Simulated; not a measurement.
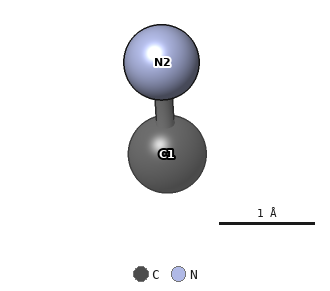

The input geometry (ball-and-stick view, seen at an oblique angle; atoms are numbered from 1 in the order of the input). Bond lengths as drawn: C–N 1.20 Å.

## Geometry relaxation of CN

System: CN, multiplicity 2.
Method: MP2/6-31G*, UHF.

The geometry was optimised with MP2/6-31G*. Figures and captions count atoms from 1; the log counts them from 0 in places.

## The input
```yaml
crystal:
  periodic: [false, false, false]
  atoms:
    - symbol: C
      position_ang: [0.486134, -0.224474, 0.287986]
    - symbol: N
      position_ang: [-0.520617, 0.176347, -0.230744]
basis:
  gaussian:
    orbitals: "6-31G*"
magnetization:
  spin_polarized: true
  initial_magnetization: 1
correlation:
  method: mp2
relax: {}
```

Launched with:
```bash
dft run job.yaml --threads 1 --pin off --max-ram 2610MiB --events-out events.jsonl --progress --plain --runs-dir runs
```

## Log
```
The last accepted step is kept in runs//last_step.txt (removed where the run ends without a failure and the disk answers)
Functional definition: HF
  name "HF"
  exchange = exact_x
  correlation = 0
these checks for a lower state are left out or cut short: cluster_reference
318 factors; integrals over basis functions are off by at most 2.4e-4 eV
mean field evaluation 1: about -2506.7523 eV, gradient 1.7e1 eV
mean field evaluation 2: about -2506.7532 eV, gradient 1.7e1 eV
mean field evaluation 4: about -2508.1814 eV, gradient 2.3e0 eV
mean field evaluation 8: about -2508.3398 eV, gradient 1.2e0 eV
mean field evaluation 16: about -2508.9572 eV, gradient 2.9e-6 eV
mean field evaluation 32: about -2497.1275 eV, gradient 2.2e1 eV
mean field evaluation 64: about -2508.5281 eV, gradient 8.0e-2 eV
mean field evaluation 96: about -2508.5282 eV, gradient 7.6e-4 eV
mean field evaluation 128: about -2508.3135 eV, gradient 1.2e0 eV
mean field -2508.95721535 eV, -92.2024770318 hartree, gradient 2.9e-6 eV, S^2 1.289474; 10 other end points of the search recorded, 0 dependent functions left out
2 core orbitals not correlated: weight in the atoms' cores, before any rotation towards them, 1.000 or more for the frozen orbitals, at most 0.000 for the correlated occupied ones
reference -2508.95721535 eV, -92.2024770318 hartree; 5, 4 occupied and 23, 24 virtual orbitals, 318 factors
second order -5.96588037 eV of doubles, -0.00000000 eV of singles
the calculation of the forces begins
relax step   1: F+E_penalty+E_count = -2514.92309572 eV  Δ(F+E_penalty+E_count) = +0.000e0 eV  max|allowed force component| = 7.538e0 eV/Å  Δτ_max = 0.0000 Å  (548 SCF iters, accepted)
these checks for a lower state are left out or cut short: starts, cluster_reference, orbital_swaps, neighbouring_geometries, increment
318 factors; integrals over basis functions are off by at most 1.1e-4 eV
mean field -2508.89903485 eV, -92.2003389380 hartree, gradient 1.1e-6 eV, S^2 0.972460; 0 other end points of the search recorded, 0 dependent functions left out
2 core orbitals not correlated: weight in the atoms' cores, before any rotation towards them, 1.000 or more for the frozen orbitals, at most 0.000 for the correlated occupied ones
reference -2508.89903485 eV, -92.2003389380 hartree; 5, 4 occupied and 23, 24 virtual orbitals, 318 factors
second order -6.31859805 eV of doubles, -0.00000000 eV of singles
the calculation of the forces begins
relax step   2: F+E_penalty+E_count = -2515.21763290 eV  Δ(F+E_penalty+E_count) = -2.945e-1 eV  max|allowed force component| = 3.659e0 eV/Å  Δτ_max = 0.0434 Å  (40 SCF iters, accepted)
these checks for a lower state are left out or cut short: starts, cluster_reference, orbital_swaps, neighbouring_geometries, increment
318 factors; integrals over basis functions are off by at most 1.4e-4 eV
mean field evaluation 160: about -2508.9982 eV, gradient 1.1e-6 eV
mean field -2508.99820155 eV, -92.2039832470 hartree, gradient 1.1e-6 eV, S^2 1.049477; 0 other end points of the search recorded, 0 dependent functions left out
2 core orbitals not correlated: weight in the atoms' cores, before any rotation towards them, 1.000 or more for the frozen orbitals, at most 0.000 for the correlated occupied ones
reference -2508.99820155 eV, -92.2039832470 hartree; 5, 4 occupied and 23, 24 virtual orbitals, 318 factors
second order -6.26158827 eV of doubles, -0.00000000 eV of singles
the calculation of the forces begins
relax step   3: F+E_penalty+E_count = -2515.25978982 eV  Δ(F+E_penalty+E_count) = -4.216e-2 eV  max|allowed force component| = 7.908e-1 eV/Å  Δτ_max = 0.0129 Å  (37 SCF iters, accepted)
these checks for a lower state are left out or cut short: starts, cluster_reference, orbital_swaps, neighbouring_geometries, increment
318 factors; integrals over basis functions are off by at most 1.4e-4 eV
mean field -2508.98567740 eV, -92.2035229929 hartree, gradient 1.4e-6 eV, S^2 1.033202; 0 other end points of the search recorded, 0 dependent functions left out
2 core orbitals not correlated: weight in the atoms' cores, before any rotation towards them, 1.000 or more for the frozen orbitals, at most 0.000 for the correlated occupied ones
reference -2508.98567740 eV, -92.2035229929 hartree; 5, 4 occupied and 23, 24 virtual orbitals, 318 factors
second order -6.27646199 eV of doubles, -0.00000000 eV of singles
the calculation of the forces begins
relax step   4: F+E_penalty+E_count = -2515.26213939 eV  Δ(F+E_penalty+E_count) = -2.350e-3 eV  max|allowed force component| = 4.056e-3 eV/Å  Δτ_max = 0.0025 Å  (38 SCF iters, accepted)
these checks for a lower state are left out or cut short: cluster_reference
318 factors; integrals over basis functions are off by at most 1.4e-4 eV
mean field evaluation 192: about -2508.9857 eV, gradient 4.4e-3 eV
mean field evaluation 224: about -2508.1883 eV, gradient 4.9e-6 eV
```

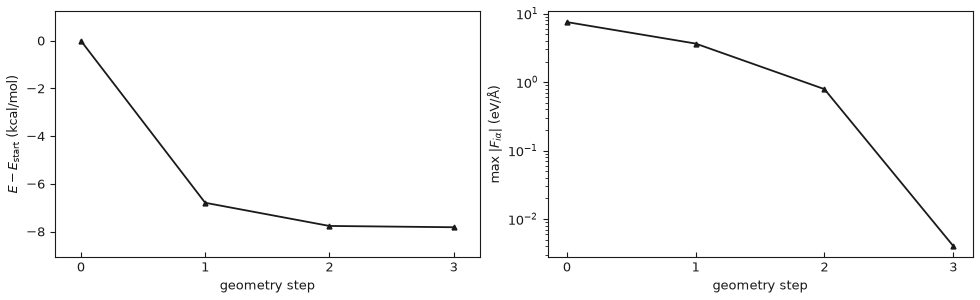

Progress of the relaxation, step by step (the first geometry is step 0 here and step 1 in the log).

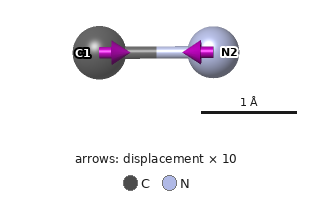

The starting structure with the displacements as pink arrows, magnified 10 times (ball-and-stick view, seen at a tilt). The two geometries are laid on each other by the best rigid fit. The energy falls by 7.82 kcal/mol in 3 geometry steps. Largest force component: 7.5 eV/Å at the start, 0.0041 eV/Å at the end. The largest moves after the best rigid fit, 0.033 Å, are those of C1 and N2. By element the largest moves are N 0.033 Å, C 0.033 Å. Among the contacts that change: C1–N2 1.201 → 1.135 Å. (Atoms are counted from 1 in the order of the input.)

```
mean field -2508.98567740 eV, -92.2035229929 hartree, gradient 1.4e-6 eV, S^2 1.033202; 6 other end points of the search recorded, 0 dependent functions left out
2 core orbitals not correlated: weight in the atoms' cores, before any rotation towards them, 1.000 or more for the frozen orbitals, at most 0.000 for the correlated occupied ones
reference -2508.98567740 eV, -92.2035229929 hartree; 5, 4 occupied and 23, 24 virtual orbitals, 318 factors
second order -6.27646199 eV of doubles, -0.00000000 eV of singles
the calculation of the forces begins
Total energy: -2515.26213939 eV, -92.4341787167 hartree
Atom 0 at     0.458516    -0.213478     0.273756 Å, force     0.004056    -0.001615     0.002090 eV/Å
Atom 1 at    -0.492999     0.165351    -0.216514 Å, force    -0.004056     0.001615    -0.002090 eV/Å
Dipole moment:     0.369050    -0.146931     0.190154 e Å
Checks for a lower state left out: cluster_reference
```

## Trajectory as extended XYZ (Å, eV, eV/Å), 4 frames, from step=1 to step=4
```
2
Properties=species:S:1:pos:R:3:forces:R:3 step=1 energy=-2514.92310
C     0.4861   -0.2245    0.2880   -7.5382   3.0012  -3.8841
N    -0.5206    0.1763   -0.2307    7.5382  -3.0012   3.8841
2
Properties=species:S:1:pos:R:3:forces:R:3 step=2 energy=-2515.21763
C     0.4498   -0.2100    0.2693    3.6585  -1.4566   1.8851
N    -0.4843    0.1619   -0.2120   -3.6585   1.4566  -1.8851
2
Properties=species:S:1:pos:R:3:forces:R:3 step=3 energy=-2515.25979
C     0.4606   -0.2143    0.2748   -0.7908   0.3148  -0.4074
N    -0.4951    0.1662   -0.2176    0.7908  -0.3148   0.4074
2
Properties=species:S:1:pos:R:3:forces:R:3 step=4 energy=-2515.26214
C     0.4585   -0.2135    0.2738    0.0041  -0.0016   0.0021
N    -0.4930    0.1654   -0.2165   -0.0041   0.0016  -0.0021
```

## Key numbers

```tsv
quantity	value
outcome	converged
total energy	−92.434179 hartree
SCF energy	−92.203523 hartree
MP2 energy	−92.434179 hartree
correlation energy	−0.230656 hartree
basis functions	30
largest force	0.005 eV/Å
⟨S²⟩	1.033
SCF solution under orbital rotations	stable
hardware	1 thread of Arm Neoverse V1, 24 GiB of memory available, shared host
wall time	1.6 s
peak memory	0.082 GiB
```

## Notes

⟨S²⟩ is 1.03 against 0.75 for a pure state: the solution is spin-contaminated.
